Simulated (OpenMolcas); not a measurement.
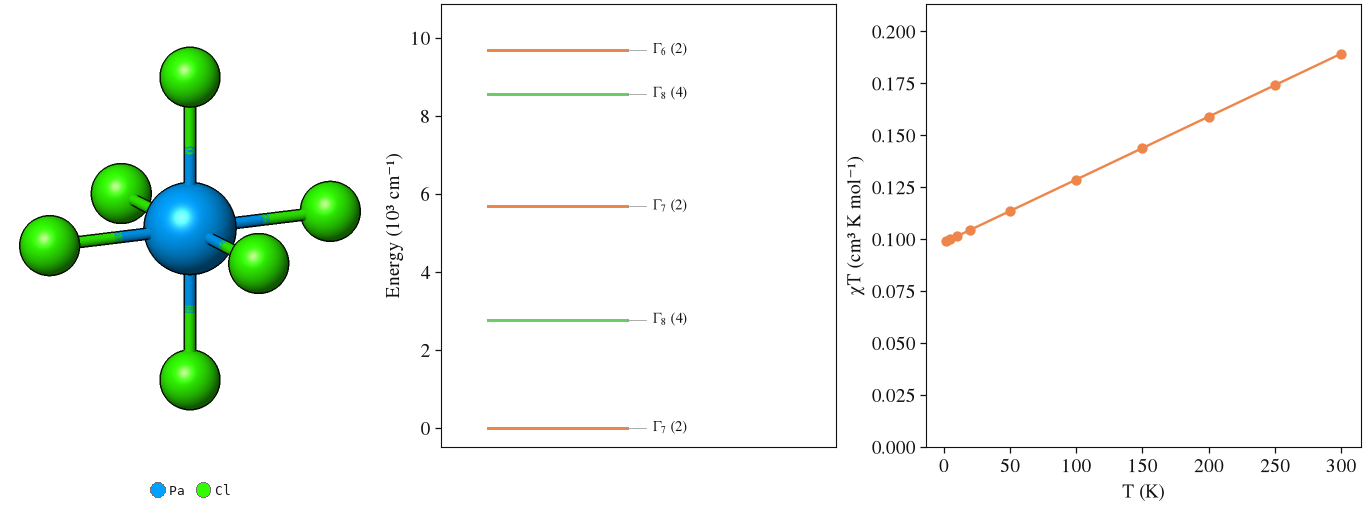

Pa⁴⁺ (5f) as a dopant in Cs₂ZrCl₆, a cluster with its 6 nearest Cl⁻ at 2.471 Å (octahedron) embedded in model potentials and point charges; the geometry was set, not optimised, and its levels and susceptibility. Labels give the representation in O, Td, D4 or D3 as the site allows (double group for half-integer spin) where it could be assigned and, in brackets, the degeneracy; spin-free states, where drawn, share the zero of the spin-orbit levels. Computed with OpenMolcas: state-averaged CASSCF, active space 1 electron in the shell 5f, basis ANO-RCC-VDZP on all atoms, DKH2 scalar Hamiltonian, spin-orbit coupling by RASSI with atomic mean-field integrals. Powder susceptibility by Van Vleck's formula.

Describe the ground state and the low levels.

The ground level is Γ₇, a Kramers doublet, 100 % from states of spin multiplicity 2. Its principal g values are 1.02, 1.02 and 1.02, isotropic. The next level lies at 2,770 cm⁻¹ (Γ₈). The lowest J multiplet spreads over 2,770 cm⁻¹. χT is 0.0989 cm³ K mol⁻¹ at 2 K and 0.189 at 300 K, an effective moment of 1.23 μB. The active orbitals hold 91 to 100 % metal character (Löwdin), and the Mulliken charge of the metal is +1.55.

Note: covalent bonds, ligand orbitals missing from the active space; the geometry is set by hand, with no relaxation and no charge compensation.

Timing: the OpenMolcas run behind this (15 atoms in its input) took 28 s (wall time) on one thread of Arm Neoverse V1. Launch command: `OMP_NUM_THREADS=1 MOLCAS_MEM=2457 MOLCAS_PROJECT=a pymolcas a.inp > a.log`. The host was shared, so the time is rough.
